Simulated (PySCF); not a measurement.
# FNO-CCSD(T)/6-311G(d,p) (fno threshold 1e-05) run of CH2BrN (SMILES [H]/N=C/Br)

What is the energy difference between two shapes of CH2BrN at FNO-CCSD(T)/6-311G** (fno threshold 1e-05)? Input form: a Python script.

Program for the calculation: PySCF 2.14.0.

9 further runs of the same task are left out: 1 that didn't finish, 8 set aside as unsound or not needed.

### 1 The molecule

CH2BrN: 5 atoms, total charge 0, spin state singlet. SMILES: `[H]/N=C/Br`. Geometry: relaxed at PBE0-D4/def2-TZVP.

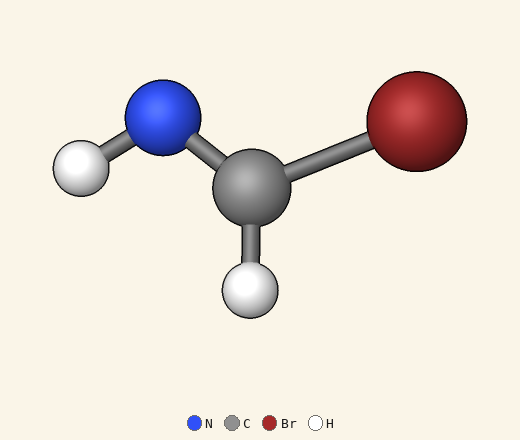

The structure, seen from a chosen angle (nitrogen blue, carbon grey, bromine red, hydrogen white).

### 2 The energy at FNO-CCSD(T)/6-311G(d,p) (fno threshold 1e-05)

Contents of calc.py:

```python
from pyscf import gto, scf, cc

mol = gto.Mole()
mol.atom = [
    ('N', (-0.868900, -0.440900, 0.229800)),
    ('C', (0.237100, 0.068700, -0.028700)),
    ('Br', (1.728200, -0.210000, 1.110000)),
    ('H', (-1.558600, -0.193300, -0.479500)),
    ('H', (0.512000, 0.701900, -0.872800)),
]
mol.basis = '6-311g**'
mol.max_memory = 1860
mol.verbose = 3
mol.spin = 0
mol.build()

mf = scf.RHF(mol)
mf.kernel()

mycc = cc.FNOCCSD(mf, thresh=1e-05, frozen=11)
mycc.kernel()
e_t = mycc.ccsd_t()
energy = mycc.e_tot + mycc.delta_emp2 + e_t
print(f'total energy: {energy:.8f} hartree')
mf.analyze()
```

Run with:

```
$ OMP_NUM_THREADS=1 python calc.py
```

What it wrote:

```text
converged SCF energy = -2665.84630408737
<class 'pyscf.cc.ccsd.CCSD'> does not have attributes  delta_emp2
E(FNO-CCSD) = -2666.445951164682  E_corr = -0.5996470773156607
E(FNO-CCSD+delta-MP2) = -2666.4464664456  E_corr = -0.600162358233269
CCSD(T) correction = -0.0196217740842802
total energy: -2666.46608822 hartree
**** MO energy ****
MO #1   energy= -490.029574002127  occ= 2
MO #2   energy= -65.1639140661682  occ= 2
MO #3   energy= -58.5238707342211  occ= 2
MO #4   energy= -58.5223717316568  occ= 2
MO #5   energy= -58.5222656229257  occ= 2
MO #6   energy= -15.5835652253772  occ= 2
MO #7   energy= -11.3528674216336  occ= 2
MO #8   energy= -9.84468769285832  occ= 2
MO #9   energy= -7.45838028423444  occ= 2
MO #10  energy= -7.45037530464377  occ= 2
MO #11  energy= -7.44992650273267  occ= 2
MO #12  energy= -3.19793297907004  occ= 2
MO #13  energy= -3.19420313453571  occ= 2
MO #14  energy= -3.19355678705801  occ= 2
MO #15  energy= -3.18436285588939  occ= 2
MO #16  energy= -3.18435617965033  occ= 2
MO #17  energy= -1.25805255014941  occ= 2
MO #18  energy= -1.04207856525132  occ= 2
MO #19  energy= -0.816029852339747 occ= 2
MO #20  energy= -0.73009597144122  occ= 2
MO #21  energy= -0.578796131388596 occ= 2
MO #22  energy= -0.518660293912983 occ= 2
MO #23  energy= -0.446046482606073 occ= 2
MO #24  energy= -0.42222886366508  occ= 2
MO #25  energy= -0.405351490466217 occ= 2
MO #26  energy= 0.133925563692611  occ= 0
MO #27  energy= 0.135896755272013  occ= 0
MO #28  energy= 0.151251589351832  occ= 0
MO #29  energy= 0.215339616938704  occ= 0
MO #30  energy= 0.388898976965581  occ= 0
MO #31  energy= 0.43150401202939   occ= 0
MO #32  energy= 0.433352095215545  occ= 0
MO #33  energy= 0.450712549099032  occ= 0
MO #34  energy= 0.482974497466138  occ= 0
MO #35  energy= 0.535566287552548  occ= 0
MO #36  energy= 0.587072571209758  occ= 0
MO #37  energy= 0.605101714965596  occ= 0
MO #38  energy= 0.743767338957354  occ= 0
MO #39  energy= 0.771993786321331  occ= 0
MO #40  energy= 0.814579019907752  occ= 0
MO #41  energy= 0.824081181068424  occ= 0
MO #42  energy= 0.838084451814783  occ= 0
MO #43  energy= 0.847312879037019  occ= 0
MO #44  energy= 0.892337647077689  occ= 0
MO #45  energy= 0.895784520350871  occ= 0
MO #46  energy= 0.97951739638221   occ= 0
MO #47  energy= 1.09923732412413   occ= 0
MO #48  energy= 1.14782228508064   occ= 0
MO #49  energy= 1.30360878645266   occ= 0
MO #50  energy= 1.34257433240025   occ= 0
MO #51  energy= 1.57762146240784   occ= 0
MO #52  energy= 1.6220335612232    occ= 0
MO #53  energy= 1.68966864767508   occ= 0
MO #54  energy= 1.74584854030705   occ= 0
MO #55  energy= 1.80553829706131   occ= 0
MO #56  energy= 2.00881734727936   occ= 0
MO #57  energy= 2.07314780479033   occ= 0
MO #58  energy= 2.16901588944289   occ= 0
MO #59  energy= 2.19267997778237   occ= 0
MO #60  energy= 2.1991467430291    occ= 0
MO #61  energy= 2.33778097026404   occ= 0
MO #62  energy= 2.48206573912953   occ= 0
MO #63  energy= 2.61086019250043   occ= 0
MO #64  energy= 2.66287012001197   occ= 0
MO #65  energy= 2.67468367803882   occ= 0
MO #66  energy= 2.81165551921164   occ= 0
MO #67  energy= 2.83302423426634   occ= 0
MO #68  energy= 3.0016105573815    occ= 0
MO #69  energy= 3.08909991868391   occ= 0
MO #70  energy= 3.24659510527601   occ= 0
MO #71  energy= 3.39126278619444   occ= 0
MO #72  energy= 3.47888662845954   occ= 0
MO #73  energy= 3.93106675799257   occ= 0
MO #74  energy= 4.23114534957852   occ= 0
MO #75  energy= 4.63364966316625   occ= 0
MO #76  energy= 4.68325547334638   occ= 0
MO #77  energy= 4.70963185126604   occ= 0
MO #78  energy= 4.7519603640464    occ= 0
MO #79  energy= 4.85571678514774   occ= 0
MO #80  energy= 5.04611151036943   occ= 0
MO #81  energy= 5.27114887943509   occ= 0
MO #82  energy= 7.03436872577947   occ= 0
MO #83  energy= 8.11423257130668   occ= 0
MO #84  energy= 8.1321709019697    occ= 0
MO #85  energy= 8.21562827319122   occ= 0
MO #86  energy= 24.9634778183246   occ= 0
MO #87  energy= 37.030867684183    occ= 0
MO #88  energy= 49.3173405541137   occ= 0
MO #89  energy= 293.800515633875   occ= 0
MO #90  energy= 293.81736314722    occ= 0
MO #91  energy= 293.926924952434   occ= 0
MO #92  energy= 1028.2158443947    occ= 0
 ** Mulliken atomic charges  **
charge of    0N =     -0.36998
charge of    1C =      0.08505
charge of    2Br =     -0.05843
charge of    3H =      0.23071
charge of    4H =      0.11265
Dipole moment(X, Y, Z, Debye): -0.55007,  1.42104, -2.44967
```

Wall time 11 s (1 thread of AMD EPYC 9R45 (Zen 5), shared host); peak memory 0.42 GiB.

### 3 The distorted shape at the same level

Contents of run.py:

```python
from pyscf import gto, cc

molecule = gto.M(
    atom=[
    ('N', (-0.914330, -0.470459, 0.271708)),
    ('C', (0.163356, 0.000950, -0.124806)),
    ('Br', (1.680279, -0.217906, 1.099674)),
    ('H', (-1.500983, -0.196561, -0.422916)),
    ('H', (0.493451, 0.711685, -0.860995)),
],
    max_memory=1860,
    spin=0,
    verbose=3,
    basis='6-311g**',
)

calc0 = molecule.RHF()
calc0.kernel()

mycc = cc.FNOCCSD(calc0, thresh=1e-05, frozen=11)
mycc.kernel()
e_t = mycc.ccsd_t()
etot = mycc.e_tot + mycc.delta_emp2 + e_t
print(f'total energy: {etot:.8f} hartree')
dip = calc0.dip_moment()
pop, q = calc0.mulliken_pop()
```

Run with:

```
$ OMP_NUM_THREADS=1 python run.py
```

What it wrote:

```text
converged SCF energy = -2665.83302431079
<class 'pyscf.cc.ccsd.CCSD'> does not have attributes  delta_emp2
E(FNO-CCSD) = -2666.432262984163  E_corr = -0.5992386733777949
E(FNO-CCSD+delta-MP2) = -2666.432772935712  E_corr = -0.5997486249269767
CCSD(T) correction = -0.0198049250447765
total energy: -2666.45257786 hartree
Dipole moment(X, Y, Z, Debye): -0.93859,  1.53060, -2.81243
 ** Mulliken pop  **
pop of  0 N 1s            1.09476
pop of  0 N 2s            0.90000
pop of  0 N 3s            0.89065
pop of  0 N 4s            0.78207
pop of  0 N 2px           0.24264
pop of  0 N 2py           0.22422
pop of  0 N 2pz           0.26150
pop of  0 N 3px           0.58723
pop of  0 N 3py           0.53882
pop of  0 N 3pz           0.60800
pop of  0 N 4px           0.25118
pop of  0 N 4py           0.44398
pop of  0 N 4pz           0.42245
pop of  0 N 3dxy          0.00978
pop of  0 N 3dyz          0.00490
pop of  0 N 3dz^2         0.00683
pop of  0 N 3dxz          0.01481
pop of  0 N 3dx2-y2       0.00651
pop of  1 C 1s            1.10386
pop of  1 C 2s            0.89038
pop of  1 C 3s            0.77355
pop of  1 C 4s            0.41742
pop of  1 C 2px           0.20021
pop of  1 C 2py           0.17793
pop of  1 C 2pz           0.17131
pop of  1 C 3px           0.49357
pop of  1 C 3py           0.45345
pop of  1 C 3pz           0.46016
pop of  1 C 4px           0.14303
pop of  1 C 4py           0.29621
pop of  1 C 4pz           0.26592
pop of  1 C 3dxy          0.02263
pop of  1 C 3dyz          0.01177
pop of  1 C 3dz^2         0.01079
pop of  1 C 3dxz          0.03777
pop of  1 C 3dx2-y2       0.02458
pop of  2 Br 1s           0.74799
pop of  2 Br 2s           1.21081
pop of  2 Br 3s           1.20319
pop of  2 Br 4s           0.77490
pop of  2 Br 5s           1.02690
pop of  2 Br 6s           0.99788
pop of  2 Br 7s           1.23108
pop of  2 Br 8s           0.76597
pop of  2 Br 2px          0.15717
pop of  2 Br 2py          0.15743
pop of  2 Br 2pz          0.15723
pop of  2 Br 3px          1.83407
pop of  2 Br 3py          1.83394
pop of  2 Br 3pz          1.83403
pop of  2 Br 4px          1.60052
pop of  2 Br 4py          1.61073
pop of  2 Br 4pz          1.60312
pop of  2 Br 5px          0.37386
pop of  2 Br 5py          0.36227
pop of  2 Br 5pz          0.37085
pop of  2 Br 6px          0.25598
pop of  2 Br 6py          0.30349
pop of  2 Br 6pz          0.26864
pop of  2 Br 7px          0.92117
pop of  2 Br 7py          1.07260
pop of  2 Br 7pz          0.95505
pop of  2 Br 8px          0.36921
pop of  2 Br 8py          0.61137
pop of  2 Br 8pz          0.45558
pop of  2 Br 3dxy         1.55334
pop of  2 Br 3dyz         1.55350
pop of  2 Br 3dz^2        1.55306
pop of  2 Br 3dxz         1.55352
pop of  2 Br 3dx2-y2      1.55352
pop of  2 Br 4dxy         0.42759
pop of  2 Br 4dyz         0.42739
pop of  2 Br 4dz^2        0.42782
pop of  2 Br 4dxz         0.42787
pop of  2 Br 4dx2-y2      0.42752
pop of  2 Br 5dxy         0.02201
pop of  2 Br 5dyz         0.02087
pop of  2 Br 5dz^2        0.02180
pop of  2 Br 5dxz         0.03846
pop of  2 Br 5dx2-y2      0.02591
pop of  3 H 1s            0.29058
pop of  3 H 2s            0.44520
pop of  3 H 3s            0.03132
pop of  3 H 2px           0.02000
pop of  3 H 2py           0.01361
pop of  3 H 2pz           0.01757
pop of  4 H 1s            0.26328
pop of  4 H 2s            0.51008
pop of  4 H 3s            0.03363
pop of  4 H 2px           0.00465
pop of  4 H 2py           0.01204
pop of  4 H 2pz           0.01197
 ** Mulliken atomic charges  **
charge of    0N =     -0.29034
charge of    1C =      0.04547
charge of    2Br =     -0.10120
charge of    3H =      0.18172
charge of    4H =      0.16435
```

Run time: 11 s. Hardware: 1 thread of AMD EPYC 9R45 (Zen 5), shared host; peak memory 0.42 GiB.

### 4 Outcome

Level: FNO-CCSD(T)/6-311G** (fno threshold 1e-05), 11 core orbitals frozen.

| quantity | value |
| --- | --- |
| first shape: total energy | -2666.46609 Eh |
| first shape: dipole moment (Hartree–Fock density) | 2.88 D |
| first shape: HOMO energy (Hartree–Fock orbitals) | -11.03 eV |
| first shape: LUMO energy (Hartree–Fock orbitals) | 3.64 eV |
| first shape: HOMO–LUMO gap (Hartree–Fock orbitals) | 14.67 eV |
| first shape: correlation energy (11 core orbitals frozen) | -619.8 mEh |
| first shape: (T) correction | -19.62 mEh |
| first shape: T1 diagnostic | 0.010 |
| distorted shape: total energy | -2666.45258 Eh |
| distorted shape: dipole moment (Hartree–Fock density) | 3.34 D |
| distorted shape: HOMO energy (Hartree–Fock orbitals) | -10.96 eV |
| distorted shape: LUMO energy (Hartree–Fock orbitals) | 3.17 eV |
| distorted shape: HOMO–LUMO gap (Hartree–Fock orbitals) | 14.13 eV |
| distorted shape: correlation energy (11 core orbitals frozen) | -619.6 mEh |
| distorted shape: (T) correction | -19.80 mEh |
| distorted shape: T1 diagnostic | 0.010 |
| energy change with the atoms displaced | 0.368 eV |

What this shows: With the atoms displaced the energy rises by 0.37 eV (8.5 kcal/mol). The first shape isn't relaxed at this level, so the change isn't measured from a minimum. The triples (first shape) make up 3.2 % of the correlation energy. Mulliken charges (distorted shape) of the mean-field density run from -0.29 on N1 to +0.18 on H4. The triples (distorted shape) make up 3.2 % of the correlation energy.
